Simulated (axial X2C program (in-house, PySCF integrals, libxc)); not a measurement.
# Relativistic diatomic calculation for ThCl

System: ThCl, single determinant with Ω = 3/2. The distance is the PBE0 minimum at charge 0.
Method: expectation values, HF and Kohn-Sham, two-component X2C with atomic mean-field Coulomb and Gaunt terms, Th dyall-cv3z, Cl dyall-av3z (cores contracted) (axial X2C program (in-house, PySCF integrals, libxc)).

## Input
```
{"zs": [90, 17], "q": 0, "bas": ["dyall-cv3z", "dyall-av3z"], "r0": 2.74, "levels": ["PBE0", "HF", "BHandHLYP", "LDA", "PBE50"], "nst": 2}
```

The line is the task of a batch: nuclear charges, charge, bases, the levels to run, a first guess of the distance and further settings. This report covers the levels named above. The log is that of the reference distance, started from orbitals converged before.

Launched within a batch (the task file carries these settings):
```bash
python <driver script> task.json out
```

## Log
```
two-component X2C + atomic mean field  PBE0
basis functions 289  fitting functions 1249  grid points 5084
iter        total energy     max residual
   1     -26941.001983183     5.50e-05
   2     -26941.001983188     8.48e-06
converged
one-electron -37208.24170863  Coulomb 10465.60040508  exact exchange -121.69275310  xc functional -372.88443894  nuclear repulsion 324.50546401  atomic mean-field constant -28.28895161
```

## Expectation values by level of theory

| quantity | PBE0 | HF | BHandHLYP | LDA | PBE50 |
| --- | --- | --- | --- | --- | --- |
| effective field for an electron dipole moment (GV/cm) | −43.6 | −203 | −96.6 | −7.33 | −123 |
| field gradient at the first nucleus (a.u.) | −3.36 | −5.85 | −4.41 | −2.59 | −4.86 |
| field gradient at the second nucleus (a.u.) | 0.148 | −0.0214 | 0.108 | 0.0675 | 0.133 |
| A∥/gI, first nucleus (MHz) | 528 | −1510 | 333 | 511 | 168 |
| A∥/gI, second nucleus (MHz) | 9.39 | 6.28 | 9.04 | 5.07 | 10.6 |

Each column comes from one determinant, in a basis with contracted cores. The levels disagree widely: the effective field runs from −203 to −7.33 GV/cm, A∥/gI at the first nucleus runs from −1510 to 528 MHz, the field gradient at the first nucleus runs from −5.85 to −2.59 a.u. and the field gradient at the second nucleus runs from −0.0214 to 0.148 a.u. They may not all have settled in the same state, and these values aren't reliable properties of the molecule.

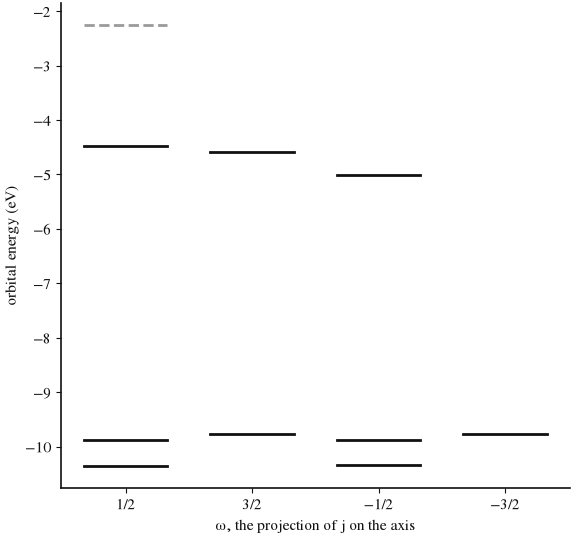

**Figure 1.** Orbital energies (PBE0) near the frontier at 2.50 Å, filled (solid) and empty (dashed). The highest filled spinor (1/2; 70 % Th s, 8 % Th p) lies at −4.49 eV, the lowest empty one (1/2; 68 % Th d, 18 % Th p) at −2.26 eV.

## Results in brief

| quantity | value |
| --- | --- |
| outcome | converged; the levels of theory disagree widely |
| hardware | 1 thread of Arm Neoverse V1, 24 GiB of memory available, shared host |
| wall time | 13 s |
| peak memory | 0.56 GiB |
